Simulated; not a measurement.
## Electronic structure of C₂H₆MoO₃ in real space

```xyz
12

C     0.0553    0.1647    2.3830
C    -0.3542   -0.8827   -2.0257
Mo    0.2496    0.6324   -0.7010
O    -0.1958    0.1225    1.0108
O    -0.5377    2.0252   -1.2029
O     1.8988    0.8221   -0.9328
H    -0.4285   -0.7014    2.8615
H    -0.3631    1.0852    2.8217
H     1.1376    0.1244    2.5902
H    -1.4433   -1.0253   -1.9381
H     0.1678   -1.8191   -1.7711
H    -0.1095   -0.6032   -3.0618
```

Geometry: PBE0-D4/def2-SVP; core potentials replace the inner electrons of Mo.

Level of theory: isolated molecule in a Gaussian basis; Kohn-Sham density functional theory, functional PBE0.

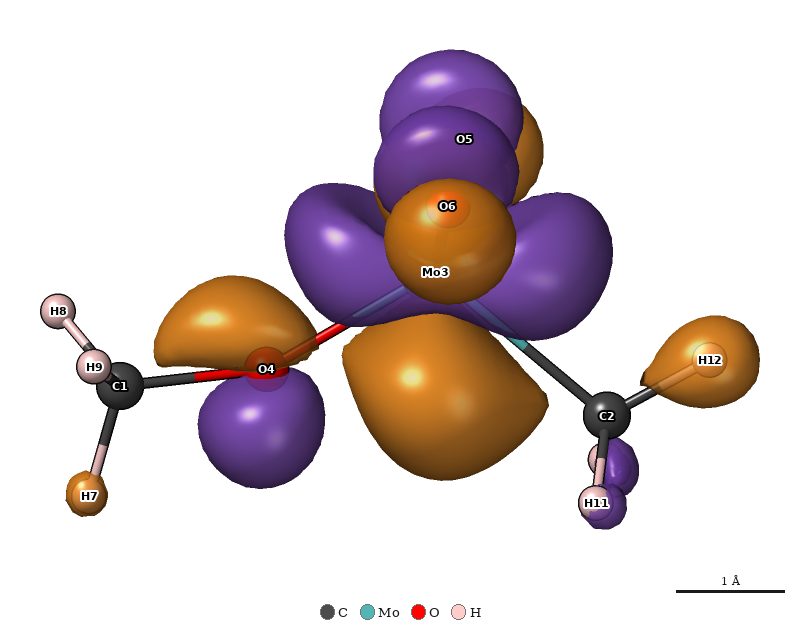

Figure 1. One frontier orbital at ±0.1 Å⁻³ᐟ² (orange and purple are the two phases), seen across its widest extent.

Question: Which orbital is it: HOMO or LUMO?

Answer: The LUMO, at −2.31 eV. Its weight (Hirshfeld) is mainly on Mo3 (about 60 %), O4 (about 10 %), O5 (about 10 %) and O6 (about 10 %).

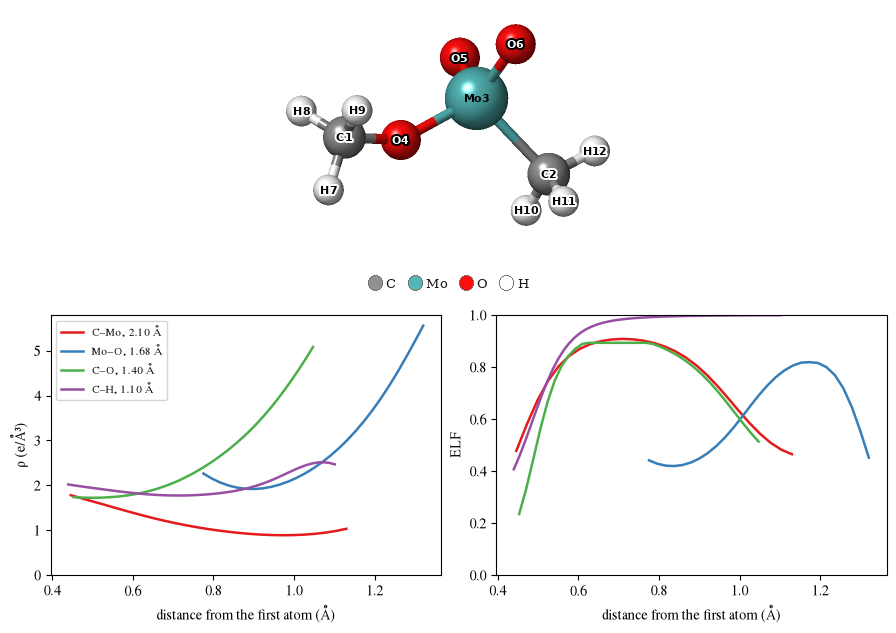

Figure 2. Electron density and electron localisation function along straight lines between neighbouring atoms. The curves leave out the atomic cores. The structure is drawn too.

Question: Compare the contacts.

Answer: C–Mo (2.10 Å): ρ is about 0.92 e/Å³ halfway; the ELF peaks at about 0.90 in the valence shell of C, 0.7 Å from its nucleus, and is about 0.55 at the midpoint.
Mo–O (1.68 Å): ρ at the midpoint is about 2 e/Å³; the ELF peaks at about 0.80 in the valence shell of O, 0.5 Å from its nucleus, and drops to about 0.40 between the two atoms.
C–O (1.40 Å): ρ at the midpoint is about 2 e/Å³, with its minimum of 1.7 e/Å³ about 0.5 Å from C; the ELF peaks at about 0.90 between the atoms, as expected for a polar covalent bond.
C–H (1.10 Å): the density is about 1.9 e/Å³ at the midpoint; the ELF climbs to about 1 towards the hydrogen, as it does in any bond to H; a covalent bond by its length.

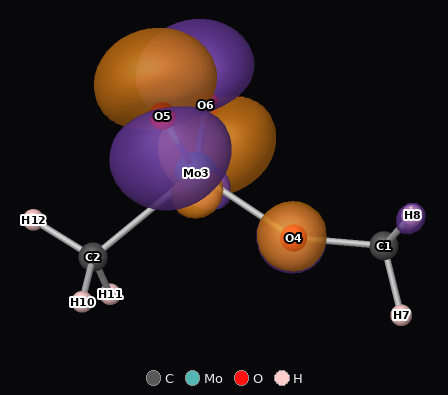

Figure 3. The HOMO−1 at ±0.1 Å⁻³ᐟ² (orange and purple are the two phases), seen at an oblique angle.

Question: Describe this orbital and give its energy.

Answer: It lies mainly on O5 (about 45 %) and O6 (about 40 %); largely a combination of lone pairs on O5 and O6. Its energy is −8.91 eV.

Time and hardware: the run behind this (12 atoms in its input) took 9.9 s of wall time on 2 threads of Arm Neoverse V1. Command: `dft run input.yaml --threads 2 --pin off --max-ram 6090MiB --events-out events.jsonl --progress --plain --runs-dir runs`. The host was shared with other jobs. The program was a development build.
